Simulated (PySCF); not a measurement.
## What a change does: NMR shielding calculation on C2H2N2Si

System: C2H2N2Si, SMILES N#C[SiH2]C#N.
Method of the first run: GIAO PBE0/6-31G* NMR shielding, non-relativistic, gas phase (PySCF 2.14.0).

The geometry comes from this level: PBE0-D3(BJ)/def2-SVP. Text and figures count atoms from 1; the logs count them from 0 in places.

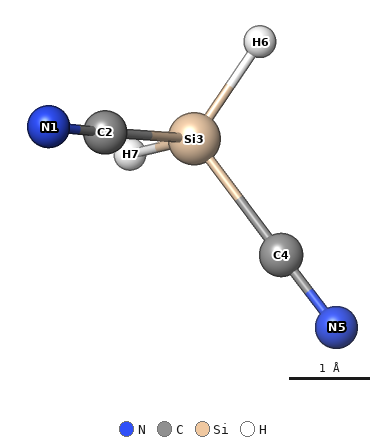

Fig. 1: The structure as given in the input (ball-and-stick view, seen at a tilt; atoms are numbered from 1 in the order of the input).

Input file, the first run:
```
{"job": {"kind": "nmr", "xc": "PBE0", "basis": "6-31G*", "pop": true}, "charge": 0, "multiplicity": 1}
N     -2.624699    -0.586983     0.219979
C     -1.550467    -0.157634     0.149552
Si     0.149054     0.565141     0.046084
C      1.316696    -0.836632    -0.260799
N      2.065889    -1.699975    -0.453072
H      0.483955     1.204490     1.340571
H      0.205900     1.504399    -1.099061
```

The first line tells a small driver script what to run in PySCF; the rest is the geometry in Å.

Launched with:
```bash
OMP_NUM_THREADS=1 python <driver script> task.json out
```

Hardware: 1 CPU thread, shared host.

Output (the first run):
```
coarse grid: 7160 points
cycle   1  E = -475.9968490270  dE =  4.454e-01  |g| = 4.745e-01  |ddm| = 2.945e+00
cycle   2  E = -475.7109909677  dE =  2.859e-01  |g| = 1.199e+00  |ddm| = 1.187e+00
cycle   3  E = -476.0600272438  dE = -3.490e-01  |g| = 6.874e-02  |ddm| = 7.801e-01
cycle   4  E = -476.0613270022  dE = -1.300e-03  |g| = 2.609e-02  |ddm| = 9.982e-02
cycle   5  E = -476.0614932822  dE = -1.663e-04  |g| = 1.614e-03  |ddm| = 2.177e-02
cycle   6  E = -476.0614939636  dE = -6.814e-07  |g| = 5.220e-04  |ddm| = 2.472e-03
final grid: 67072 points
cycle   7  E = -476.0132664790  dE = -1.184e-05  |g| = 3.817e-03  |ddm| = 1.215e-02
cycle   8  E = -476.0132644721  dE =  2.007e-06  |g| = 5.012e-03  |ddm| = 7.747e-03
cycle   9  E = -476.0132695059  dE = -5.034e-06  |g| = 2.346e-03  |ddm| = 4.629e-03
cycle  10  E = -476.0132707626  dE = -1.257e-06  |g| = 1.166e-04  |ddm| = 1.439e-03
cycle  11  E = -476.0132707616  dE =  9.370e-10  |g| = 1.394e-04  |ddm| = 1.603e-04
cycle  12  E = -476.0132707659  dE = -4.234e-09  |g| = 1.801e-05  |ddm| = 9.329e-05
cycle  13  E = -476.0132707660  dE = -8.436e-11  |g| = 2.483e-06  |ddm| = 1.985e-05
converged SCF energy = -476.0132707660

GIAO shielding tensors (ppm)
atom      isotropic    diamagn.    paramagn.     s11        s22        s33       span
  0 N      -73.164     334.840    -408.004   -260.083   -259.439    300.029    560.112
  1 C       88.254     258.972    -170.718    -11.957    -10.748    287.466    299.423
  2 Si     501.745     883.081    -381.335    481.454    500.609    523.173     41.719
  3 C       88.243     258.965    -170.722    -11.970    -10.753    287.451    299.420
  4 N      -73.267     334.819    -408.086   -260.310   -259.591    300.099    560.409
  5 H       27.330      27.868      -0.538     24.386     25.710     31.894      7.509
  6 H       27.331      27.852      -0.520     24.388     25.713     31.894      7.507
```

The input of the second run differs as follows (lines with − go, lines with + come):
```diff
-"basis": "6-31G*"
+"basis": "IGLO-III"
```

How does the second run compare with the first run?

The total energy of the second run is 65.0 kcal/mol lower, which measures the change of settings and not a stability. The HOMO goes from −10.09 to −10.30 eV. The LUMO goes from −1.33 to −1.72 eV. The dipole moment goes from 3.56 to 3.73 D. Of all shieldings, the largest change is that of Si3, by −54.9 ppm. The number of SCF iterations is the same. The basis functions go from 78 to 204.

Output (the second run):
```
coarse grid: 7160 points
cycle   1  E = -476.0492534523  dE =  4.103e-01  |g| = 5.062e-01  |ddm| = 2.165e+00
cycle   2  E = -475.7529165994  dE =  2.963e-01  |g| = 1.242e+00  |ddm| = 7.673e-01
cycle   3  E = -476.1117586657  dE = -3.588e-01  |g| = 9.903e-02  |ddm| = 5.288e-01
cycle   4  E = -476.1134772684  dE = -1.719e-03  |g| = 3.253e-02  |ddm| = 7.446e-02
cycle   5  E = -476.1136969771  dE = -2.197e-04  |g| = 3.287e-03  |ddm| = 2.336e-02
cycle   6  E = -476.1136991326  dE = -2.156e-06  |g| = 8.237e-04  |ddm| = 3.322e-03
final grid: 67072 points
cycle   7  E = -476.1169168925  dE = -4.452e-05  |g| = 4.509e-03  |ddm| = 3.146e-02
cycle   8  E = -476.1169142527  dE =  2.640e-06  |g| = 5.537e-03  |ddm| = 5.961e-03
cycle   9  E = -476.1169194951  dE = -5.242e-06  |g| = 2.763e-03  |ddm| = 3.183e-03
cycle  10  E = -476.1169211367  dE = -1.642e-06  |g| = 2.389e-04  |ddm| = 1.136e-03
cycle  11  E = -476.1169211401  dE = -3.455e-09  |g| = 2.144e-04  |ddm| = 1.783e-04
cycle  12  E = -476.1169211494  dE = -9.263e-09  |g| = 3.986e-05  |ddm| = 9.075e-05
cycle  13  E = -476.1169211497  dE = -3.668e-10  |g| = 4.730e-06  |ddm| = 2.290e-05
converged SCF energy = -476.1169211497

GIAO shielding tensors (ppm)
atom      isotropic    diamagn.    paramagn.     s11        s22        s33       span
  0 N     -115.844     338.847    -454.691   -322.056   -321.671    296.194    618.249
  1 C       62.266     253.156    -190.890    -51.030    -50.045    287.872    338.902
  2 Si     446.833     894.354    -447.522    437.872    438.708    463.917     26.045
  3 C       62.256     253.119    -190.863    -51.036    -50.054    287.856    338.892
  4 N     -115.960     338.837    -454.796   -322.286   -321.855    296.262    618.549
  5 H       26.623      27.879      -1.255     23.699     25.037     31.134      7.435
  6 H       26.625      27.866      -1.241     23.702     25.040     31.133      7.431
```

The two runs side by side:

```tsv
quantity	the first run	the second run
outcome	converged	converged
total energy (hartree)	−476.013271	−476.116921
HOMO (eV)	−10.09	−10.30
LUMO (eV)	−1.33	−1.72
dipole moment (D)	3.56	3.73
shielding of N1 (ppm)	−73.2	−115.8
shielding of C2 (ppm)	88.3	62.3
shielding of Si3 (ppm)	501.7	446.8
shielding of C4 (ppm)	88.2	62.3
shielding of N5 (ppm)	−73.3	−116.0
shielding of H6 (ppm)	27.3	26.6
shielding of H7 (ppm)	27.3	26.6
SCF iterations	13	13
basis functions	78	204
wall time (shared host)	8.9 s	26 s
```

Hardware for the timed runs behind this: one thread of Arm Neoverse N1. The machines were shared with other jobs.
